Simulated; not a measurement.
```xyz
5
charge 0, multiplicity 1
B    -1.6240   -0.1045   -0.7660
Cl   -1.0015   -0.6460   -2.3225
Cl   -1.9364    1.5916   -0.4988
O    -1.8662   -0.9706    0.2282
H    -1.6670   -1.8827   -0.0033
```

What structure does this define?

It has 5 atoms: 1 boron, 2 chlorine, 1 hydrogen and 1 oxygen (BCl₂HO). The point group is Cs. All atoms lie on one plane. Coordination: 1 B trigonal planar; 1 O bent.

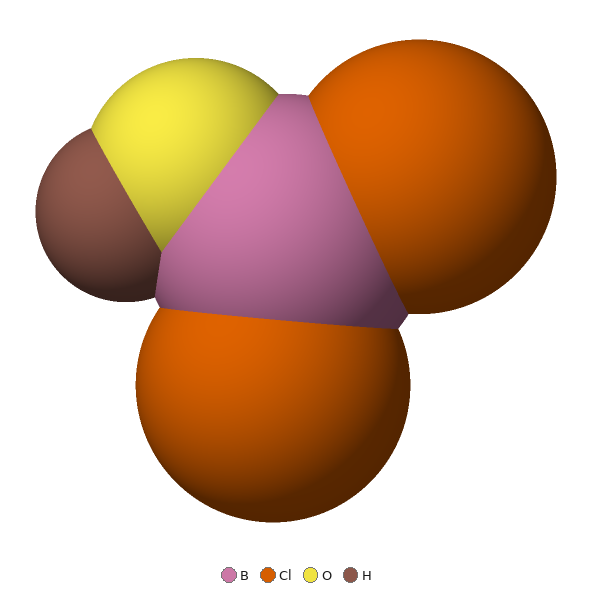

Simulated data, not a measurement (program: the program).

Time and hardware: the run behind this (5 atoms in its input) took 3.3 s of wall time on 4 threads of Intel Xeon at 2.5 GHz. The host was shared, so the time is rough. The program was a development build.
